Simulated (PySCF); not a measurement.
**BNH4 (SMILES BN) at NEVPT2(4,4)/def2-SVP (sfX2C, density fitting with cc-pvtz-jkfit)**

Aim: the vertical ionisation energy of BNH4 at NEVPT2(4,4)/def2-SVP (sfX2C, density fitting with cc-pvtz-jkfit), from 2 runs. The job is set up through a Python script.

Program for the calculation: PySCF 2.14.0.

9 further runs of the same task are left out: 2 that didn't finish, 7 set aside as unsound or not needed.

### 1 The structure to begin with

The species is BNH4 (6 atoms), meant as a singlet with charge 0. As SMILES, `BN`. The coordinates come from a PBE0-D4/def2-TZVP relaxation.

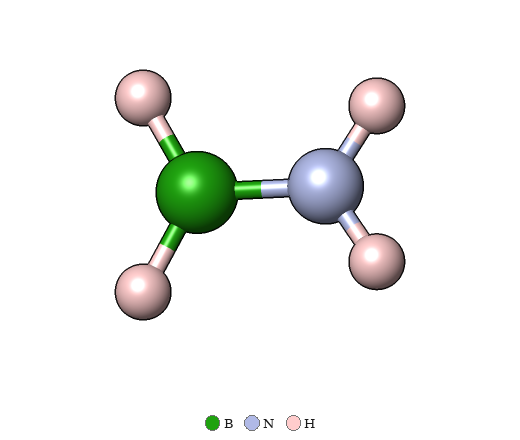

Viewed from a chosen angle; boron green, nitrogen light blue, hydrogen pink.

### 2 A single-point energy at NEVPT2(4,4)/def2-SVP (sfX2C, density fitting with cc-pvtz-jkfit)

job.py

```python
# BN
import numpy
from pyscf import gto, scf, mp, mcscf, mrpt

molecule = gto.M(
    atom=[
    ('B', (-0.128200, -0.679600, -0.025600)),
    ('N', (0.146100, 0.677400, 0.010800)),
    ('H', (0.225800, -1.368000, 0.887500)),
    ('H', (-0.712000, -1.128700, -0.969200)),
    ('H', (-0.121600, 1.313700, -0.720800)),
    ('H', (0.632000, 1.121400, 0.771300)),
],
    max_memory=1860,
    basis='def2-svp',
    verbose=4,
    charge=0,
)

calc0 = scf.RHF(molecule)
calc0 = calc0.sfx2c1e()
calc0 = calc0.density_fit(auxbasis='cc-pvtz-jkfit')
calc0.kernel()

pt = mp.MP2(scf.addons.convert_to_uhf(calc0)).run()
noons, natorbs = mcscf.addons.make_natural_orbitals(pt)
print('natural occupations', numpy.round(noons[:40], 4))
cas = mcscf.CASSCF(calc0, 4, 4)
cas.fix_spin_(ss=0.0)
cas.natorb = True
cas.kernel(natorbs)
e_pt2 = mrpt.NEVPT(cas).kernel()
energy = cas.e_tot + e_pt2
print('Final energy', energy)
```

On the command line:

```console
$ OMP_NUM_THREADS=1 python job.py
```

Standard output:

```text
PySCF version 2.14.0

[INPUT] num. atoms = 6
[INPUT] num. electrons = 16
[INPUT] charge = 0
[INPUT] spin (= nelec alpha-beta = 2S) = 0
[INPUT] symmetry False subgroup None
[INPUT] Mole.unit = angstrom
[INPUT] Symbol           X                Y                Z      unit          X                Y                Z       unit  Magmom
[INPUT]  1 B     -0.128200000000  -0.679600000000  -0.025600000000 AA   -0.242262889169  -1.284257874254  -0.048376988789 Bohr   0.0
[INPUT]  2 N      0.146100000000   0.677400000000   0.010800000000 AA    0.276088986799   1.280100476780   0.020409042145 Bohr   0.0
[INPUT]  3 H      0.225800000000  -1.368000000000   0.887500000000 AA    0.426700158927  -2.585145338405   1.677131935551 Bohr   0.0
[INPUT]  4 H     -0.712000000000  -1.128700000000  -0.969200000000 AA   -1.345485000690  -2.132933876797  -1.831522559928 Bohr   0.0
[INPUT]  5 H     -0.121600000000   1.313700000000  -0.720800000000 AA   -0.229790696747   2.482533209841  -1.362114590586 Bohr   0.0
[INPUT]  6 H      0.632000000000   1.121400000000   0.771300000000 AA    1.194306910725   2.119138876087   1.457545759877 Bohr   0.0

nuclear repulsion = 32.3160930632083
number of shells = 24
number of NR pGTOs = 76
number of NR cGTOs = 48
basis = def2-svp
ecp = {}

******** <class 'pyscf.df.df_jk.DFsfX2C1eRHF'> ********
method = DFsfX2C1eRHF
initial guess = minao
damping factor = 0
level_shift factor = 0
DIIS = <class 'pyscf.scf.diis.CDIIS'>
diis_start_cycle = 1
diis_space = 8
diis_damp = 0
SCF conv_tol = 1e-09
SCF conv_tol_grad = None
SCF max_cycles = 50
direct_scf = False

******** <class 'pyscf.x2c.sfx2c1e.SpinFreeX2CHelper'> ********
approx = 1e
xuncontract = 1
Set gradient conv threshold to 3.16228e-05
Initial guess from minao.
******** <class 'pyscf.df.df.DF'> ********
auxbasis = cc-pvtz-jkfit
init E= -81.4852778662912
  HOMO = -0.34511176275831  LUMO = 0.0568235658042839  gap/eV = 10.93722
cycle= 1 E= -81.4438284167252  delta_E= 0.0414  |g|= 0.254  |ddm|= 2.06
  HOMO = -0.437786628402209  LUMO = 0.150380697511492  gap/eV = 16.00485
cycle= 2 E= -81.4661453609477  delta_E= -0.0223  |g|= 0.0616  |ddm|= 0.299
  HOMO = -0.44739041170776  LUMO = 0.15053394838619  gap/eV = 16.27035
cycle= 3 E= -81.4675857940894  delta_E= -0.00144  |g|= 0.0254  |ddm|= 0.0898
  HOMO = -0.437309348825607  LUMO = 0.153228719093231  gap/eV = 16.06936
cycle= 4 E= -81.4677476019708  delta_E= -0.000162  |g|= 0.00456  |ddm|= 0.024
  HOMO = -0.438746155018173  LUMO = 0.15303825209609  gap/eV = 16.10327
cycle= 5 E= -81.467754583235  delta_E= -6.98e-06  |g|= 0.00085  |ddm|= 0.00558
  HOMO = -0.438886580859317  LUMO = 0.15286434699179  gap/eV = 16.10236
cycle= 6 E= -81.4677550028036  delta_E= -4.2e-07  |g|= 0.000249  |ddm|= 0.00159
  HOMO = -0.438853929935568  LUMO = 0.152902418243126  gap/eV = 16.10251
cycle= 7 E= -81.4677550532546  delta_E= -5.05e-08  |g|= 7.69e-05  |ddm|= 0.000505
  HOMO = -0.4388606954205  LUMO = 0.152888808549101  gap/eV = 16.10232
cycle= 8 E= -81.4677550573459  delta_E= -4.09e-09  |g|= 1.54e-05  |ddm|= 0.000152
  HOMO = -0.438861852434765  LUMO = 0.152888820046253  gap/eV = 16.10236
cycle= 9 E= -81.4677550575362  delta_E= -1.9e-10  |g|= 1.99e-06  |ddm|= 3.45e-05
  HOMO = -0.438861805110929  LUMO = 0.152888591992725  gap/eV = 16.10235
Extra cycle  E= -81.4677550575383  delta_E= -2.1e-12  |g|= 7.61e-07  |ddm|= 3.3e-06
converged SCF energy = -81.4677550575383

******** <class 'pyscf.mp.dfump2.DFUMP2'> ********
nocc = (np.int64(8), np.int64(8)), nmo = (48, 48)
E(DFUMP2) = -81.7382837782548  E_corr = -0.270528720716495
E(SCS-DFUMP2) = -81.741408509515  E_corr = -0.273653451976683
E_corr(same-spin) = -0.0588242456343599
E_corr(oppo-spin) = -0.211704475082136
natural occupations [1.9998e+00 1.9998e+00 1.9842e+00 1.9771e+00 1.9750e+00 1.9679e+00
 1.9658e+00 1.9588e+00 2.7800e-02 1.9500e-02 1.9000e-02 1.5700e-02
 1.2000e-02 1.0300e-02 8.2000e-03 7.6000e-03 7.5000e-03 6.4000e-03
 5.2000e-03 5.0000e-03 4.1000e-03 3.4000e-03 3.3000e-03 2.4000e-03
 1.8000e-03 1.3000e-03 1.2000e-03 1.1000e-03 1.0000e-03 9.0000e-04
 7.0000e-04 7.0000e-04 6.0000e-04 6.0000e-04 6.0000e-04 5.0000e-04
 5.0000e-04 4.0000e-04 4.0000e-04 3.0000e-04]

******** <class 'pyscf.mcscf.df.DFCASSCF'> ********
CAS (2e+2e, 4o), ncore = 6, nvir = 38
max_cycle_macro = 50
max_cycle_micro = 4
conv_tol = 1e-07
conv_tol_grad = None
orbital rotation max_stepsize = 0.02
orbital rotation threshold for CI restart = 0.01
augmented hessian ah_max_cycle = 30
augmented hessian ah_conv_tol = 1e-12
augmented hessian ah_linear dependence = 1e-14
augmented hessian ah_level shift = 1e-08
augmented hessian ah_start_tol = 2.5
augmented hessian ah_start_cycle = 3
augmented hessian ah_grad_trust_region = 3
kf_trust_region = 3
kf_interval = 4
ci_response_space = 4
ci_grad_trust_region = 3
with_dep4 0
natorb = True
canonicalization = True
sorting_mo_energy = False
ao2mo_level = 2
internal_rotation = False
******** <class 'pyscf.fci.addons.SpinPenaltyFCISolver'> ********
max. cycles = 50
conv_tol = 1e-08
davidson only = True
linear dependence = 1e-12
level shift = 0.001
max iter space = 12
nroots = 1
pspace_size = 400
spin = None
DFCASCI/DFCASSCF: density fitting for JK matrix and 2e integral transformation
CASCI E = -81.4824409433243  S^2 = 0.0000000
Set conv_tol_grad to 0.000316228
macro iter   1 ( 21 JK    4 micro), CASSCF E = -81.4837127455897  dE = -1.27180227e-03  S^2 = 0.0000000
               |grad[o]|=0.0275  |grad[c]|=0.0263  |ddm|=0.00483  |maxRot[o]|=0.158
macro iter   2 ( 21 JK    4 micro), CASSCF E = -81.4888056595454  dE = -5.09291396e-03  S^2 = 0.0000000
               |grad[o]|=0.0238  |grad[c]|=0.0293  |ddm|=0.0042  |maxRot[o]|=0.253
macro iter   3 ( 21 JK    4 micro), CASSCF E = -81.4996464324104  dE = -1.08407729e-02  S^2 = 0.0000000
               |grad[o]|=0.0254  |grad[c]|=0.0438  |ddm|=0.0135  |maxRot[o]|=0.313
macro iter   4 ( 21 JK    4 micro), CASSCF E = -81.5034531782002  dE = -3.80674579e-03  S^2 = 0.0000000
               |grad[o]|=0.0221  |grad[c]|=0.00945  |ddm|=0.00724  |maxRot[o]|=0.151
macro iter   5 ( 21 JK    4 micro), CASSCF E = -81.5066755192910  dE = -3.22234109e-03  S^2 = 0.0000000
               |grad[o]|=0.0172  |grad[c]|=0.0101  |ddm|=0.00612  |maxRot[o]|=0.183
macro iter   6 ( 21 JK    4 micro), CASSCF E = -81.5089880556757  dE = -2.31253638e-03  S^2 = 0.0000000
               |grad[o]|=0.0126  |grad[c]|=0.00832  |ddm|=0.00753  |maxRot[o]|=0.214
macro iter   7 ( 19 JK    4 micro), CASSCF E = -81.5097413431292  dE = -7.53287454e-04  S^2 = 0.0000000
               |grad[o]|=0.00819  |grad[c]|=0.00399  |ddm|=0.0096  |maxRot[o]|= 0.16
macro iter   8 ( 13 JK    4 micro), CASSCF E = -81.5097950294694  dE = -5.36863402e-05  S^2 = 0.0000000
               |grad[o]|=0.00345  |grad[c]|=0.00174  |ddm|=0.00073  |maxRot[o]|=0.0332
macro iter   9 (  7 JK    2 micro), CASSCF E = -81.5097978750487  dE = -2.84557935e-06  S^2 = 0.0000000
               |grad[o]|=0.000937  |grad[c]|=0.00014  |ddm|=0.000124  |maxRot[o]|=0.00708
macro iter  10 (  4 JK    1 micro), CASSCF E = -81.5097978857099  dE = -1.06611964e-08  S^2 = 0.0000000
               |grad[o]|=6.58e-05  |grad[c]|=2.59e-05  |ddm|=2.36e-05  |maxRot[o]|=0.000425
1-step CASSCF converged in  10 macro (169 JK  35 micro) steps
CASSCF canonicalization
Natural occ [1.98418551 1.97216081 0.02773709 0.0159166 ]
Natural orbital (expansion on meta-Lowdin AOs) in CAS space
               #1        #2        #3        #4
0 B 1s           0.00899   0.00000   0.00000   0.00439
0 B 2s           0.25591  -0.00002   0.00002   0.50473
0 B 3s          -0.02199   0.00000  -0.00000  -0.03654
0 B 2px         -0.09925  -0.37952   0.66521  -0.11580
0 B 2py         -0.49103   0.07132  -0.12501  -0.57289
0 B 2pz         -0.01316   0.20088  -0.35209  -0.01535
0 B 3px         -0.01399   0.00839  -0.05319  -0.02278
0 B 3py         -0.06923  -0.00158   0.01000  -0.11275
0 B 3pz         -0.00186  -0.00444   0.02815  -0.00303
0 B 3dxy         0.01256   0.03374  -0.11432   0.03637
0 B 3dyz         0.00322  -0.01874   0.06350   0.00670
0 B 3dz^2       -0.02385  -0.00086   0.00292  -0.06024
0 B 3dxz        -0.00622  -0.00281   0.00952  -0.00691
0 B 3dx2-y2     -0.02935   0.01368  -0.04635  -0.08574
1 N 1s          -0.00201  -0.00000  -0.00000  -0.00094
1 N 2s           0.42005   0.00003   0.00001  -0.35836
1 N 3s          -0.01983   0.00000  -0.00002   0.10307
1 N 2px          0.13756  -0.78147  -0.36118  -0.08275
1 N 2py          0.68059   0.14682   0.06785  -0.40937
1 N 2pz          0.01828   0.41362   0.19117  -0.01100
1 N 3px          0.00593   0.05734  -0.40704  -0.03437
1 N 3py          0.02932  -0.01077   0.07648  -0.17009
1 N 3pz          0.00079  -0.03035   0.21544  -0.00458
1 N 3dxy         0.00975  -0.00697  -0.00457  -0.00976
1 N 3dyz         0.00180   0.00387   0.00254  -0.01056
1 N 3dz^2       -0.01616   0.00018   0.00012   0.04549
1 N 3dxz        -0.00187   0.00058   0.00037   0.03878
1 N 3dx2-y2     -0.02298  -0.00283  -0.00184   0.02046
2 H 1s          -0.04858  -0.00000  -0.00000  -0.04235
2 H 2s           0.00026  -0.00000   0.00000   0.00442
2 H 2px         -0.00222  -0.00147   0.01488  -0.00509
2 H 2py         -0.00735   0.00028  -0.00280  -0.02641
2 H 2pz         -0.00159   0.00078  -0.00788  -0.00024
3 H 1s          -0.04857  -0.00000  -0.00000  -0.04235
3 H 2s           0.00026  -0.00000  -0.00000   0.00443
3 H 2px         -0.00082  -0.00147   0.01488  -0.00556
3 H 2py         -0.00771   0.00028  -0.00280  -0.02629
3 H 2pz          0.00118   0.00078  -0.00788  -0.00117
4 H 1s          -0.07079   0.00000  -0.00001  -0.05405
4 H 2s          -0.01017  -0.00000  -0.00000  -0.08129
4 H 2px         -0.00078   0.01957  -0.04214  -0.01528
4 H 2py          0.00220  -0.00368   0.00792  -0.04171
4 H 2pz         -0.00226  -0.01036   0.02230  -0.01406
5 H 1s          -0.07081   0.00000  -0.00001  -0.05409
5 H 2s          -0.01016   0.00000  -0.00000  -0.08130
5 H 2px          0.00155   0.01957  -0.04214  -0.00224
5 H 2py          0.00160  -0.00368   0.00792  -0.04503
5 H 2pz          0.00236  -0.01036   0.02231   0.01174
<CAS-nat-orb|mo-hf>  7      3        0.48219064
<CAS-nat-orb|mo-hf>  7      4        0.64207192
<CAS-nat-orb|mo-hf>  7      6       -0.59598347
<CAS-nat-orb|mo-hf>  8      8       -0.99942996
<CAS-nat-orb|mo-hf>  9      9       -0.75440921
<CAS-nat-orb|mo-hf>  9      24      -0.60123708
<CAS-nat-orb|mo-hf>  10     18       0.58645855
CASSCF energy = -81.5097978857099
CASCI E = -81.5097978857099  E(CI) = -5.87749569852153  S^2 = 0.0000000

******** <class 'pyscf.mrpt.nevpt2.NEVPT'> ********
NEVPT2 (2e+2e, 4o), ncore = 6, nvir = 38
root = 0
Natural occ [1.98418551 1.97216081 0.02773709 0.0159166 ]
Natural orbital (expansion on meta-Lowdin AOs) in CAS space
               #1        #2        #3        #4
0 B 1s           0.00899   0.00000   0.00000   0.00439
0 B 2s           0.25591  -0.00002   0.00002   0.50473
0 B 3s          -0.02199   0.00000  -0.00000  -0.03654
0 B 2px         -0.09925  -0.37952   0.66521  -0.11580
0 B 2py         -0.49103   0.07132  -0.12501  -0.57289
0 B 2pz         -0.01316   0.20088  -0.35209  -0.01535
0 B 3px         -0.01399   0.00839  -0.05319  -0.02278
0 B 3py         -0.06923  -0.00158   0.01000  -0.11275
0 B 3pz         -0.00186  -0.00444   0.02815  -0.00303
0 B 3dxy         0.01256   0.03374  -0.11432   0.03637
0 B 3dyz         0.00322  -0.01874   0.06350   0.00670
0 B 3dz^2       -0.02385  -0.00086   0.00292  -0.06024
0 B 3dxz        -0.00622  -0.00281   0.00952  -0.00691
0 B 3dx2-y2     -0.02935   0.01368  -0.04635  -0.08574
1 N 1s          -0.00201  -0.00000  -0.00000  -0.00094
1 N 2s           0.42005   0.00003   0.00001  -0.35836
1 N 3s          -0.01983   0.00000  -0.00002   0.10307
1 N 2px          0.13756  -0.78147  -0.36118  -0.08275
1 N 2py          0.68059   0.14682   0.06785  -0.40937
1 N 2pz          0.01828   0.41362   0.19117  -0.01100
1 N 3px          0.00593   0.05734  -0.40704  -0.03437
1 N 3py          0.02932  -0.01077   0.07648  -0.17009
1 N 3pz          0.00079  -0.03035   0.21544  -0.00458
1 N 3dxy         0.00975  -0.00697  -0.00457  -0.00976
1 N 3dyz         0.00180   0.00387   0.00254  -0.01056
1 N 3dz^2       -0.01616   0.00018   0.00012   0.04549
1 N 3dxz        -0.00187   0.00058   0.00037   0.03878
1 N 3dx2-y2     -0.02298  -0.00283  -0.00184   0.02046
2 H 1s          -0.04858  -0.00000  -0.00000  -0.04235
2 H 2s           0.00026  -0.00000   0.00000   0.00442
2 H 2px         -0.00222  -0.00147   0.01488  -0.00509
2 H 2py         -0.00735   0.00028  -0.00280  -0.02641
2 H 2pz         -0.00159   0.00078  -0.00788  -0.00024
3 H 1s          -0.04857  -0.00000  -0.00000  -0.04235
3 H 2s           0.00026  -0.00000  -0.00000   0.00443
3 H 2px         -0.00082  -0.00147   0.01488  -0.00556
3 H 2py         -0.00771   0.00028  -0.00280  -0.02629
3 H 2pz          0.00118   0.00078  -0.00788  -0.00117
4 H 1s          -0.07079   0.00000  -0.00001  -0.05405
4 H 2s          -0.01017  -0.00000  -0.00000  -0.08129
4 H 2px         -0.00078   0.01957  -0.04214  -0.01528
4 H 2py          0.00220  -0.00368   0.00792  -0.04171
4 H 2pz         -0.00226  -0.01036   0.02230  -0.01406
5 H 1s          -0.07081   0.00000  -0.00001  -0.05409
5 H 2s          -0.01016   0.00000  -0.00000  -0.08130
5 H 2px          0.00155   0.01957  -0.04214  -0.00224
5 H 2py          0.00160  -0.00368   0.00792  -0.04503
5 H 2pz          0.00236  -0.01036   0.02231   0.01174
<CAS-nat-orb|mo-hf>  7      3        0.48219064
<CAS-nat-orb|mo-hf>  7      4        0.64207192
<CAS-nat-orb|mo-hf>  7      6       -0.59598347
<CAS-nat-orb|mo-hf>  8      8       -0.99942996
<CAS-nat-orb|mo-hf>  9      9       -0.75440921
<CAS-nat-orb|mo-hf>  9      24      -0.60123708
<CAS-nat-orb|mo-hf>  10     18       0.58645855
Using density fitting integrals for NEVPT2
Sr    (-1)',   E = -0.00270061869082
Si    (+1)',   E = -0.00052001913168
Sijrs (0)  ,   E = -0.10382548283794
Sijr  (+1) ,   E = -0.00656560108202
Srsi  (-1) ,   E = -0.04713634026806
Srs   (-2) ,   E = -0.02320016315820
Sij   (+2) ,   E = -0.00068603394190
Sir   (0)' ,   E = -0.03677670910542
Nevpt2 Energy = -0.221410968216036
Final energy -81.73120885392596
```

Run time: 6 s. Hardware: 1 thread of Intel Xeon Platinum 8259CL at 2.50GHz (Skylake/Cascade Lake), shared host; peak memory 0.15 GiB.

[end of part 1 of 2]
